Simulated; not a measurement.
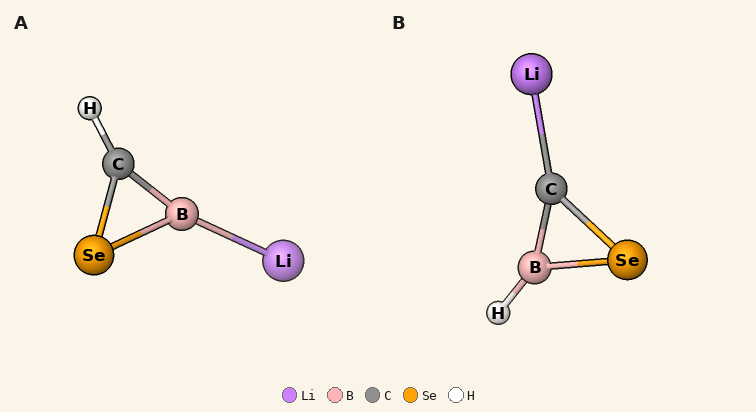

2 stationary structures of one formula. The species has charge +1 and is a spin singlet. Geometries: PBE0-D4/def2-TZVP. Electronic energies: RHF-CCSD(T) (frozen core)/def2-TZVPP, without zero-point energy. No frequency run is at hand to confirm each as a minimum.

Question: Which is lowest in energy, and by how much?

Answer: B is lowest (Cs); A lies 12.8 kcal/mol above it (Cs).

Give E(B) − E(A) in kcal/mol at these levels too: PBE-D4/def2-TZVPP; RHF-CCSD(T) (frozen core)/def2-TZVPP; B3LYP-D4/def2-TZVPP; ωB97M-V/def2-TZVPP; PBE0-D4/def2-TZVPP; PBE0-D4/def2-TZVP; r2SCAN-D4/def2-TZVPP.

| level | E(B) − E(A) (kcal/mol) |
| --- | --- |
| PBE-D4/def2-TZVPP | −12.9 |
| RHF-CCSD(T) (frozen core)/def2-TZVPP | −12.8 |
| B3LYP-D4/def2-TZVPP | −14.1 |
| ωB97M-V/def2-TZVPP | −13.8 |
| PBE0-D4/def2-TZVPP | −13.3 |
| PBE0-D4/def2-TZVP | −13.4 |
| r2SCAN-D4/def2-TZVPP | −14.3 |

Run times: 14 timed runs behind this (inputs of 5 atoms) needed 1.9 to 32 s of wall time each (median 4.7 s), on 2 threads of Arm Neoverse V1. The hosts were shared with other jobs. The program was a development build.
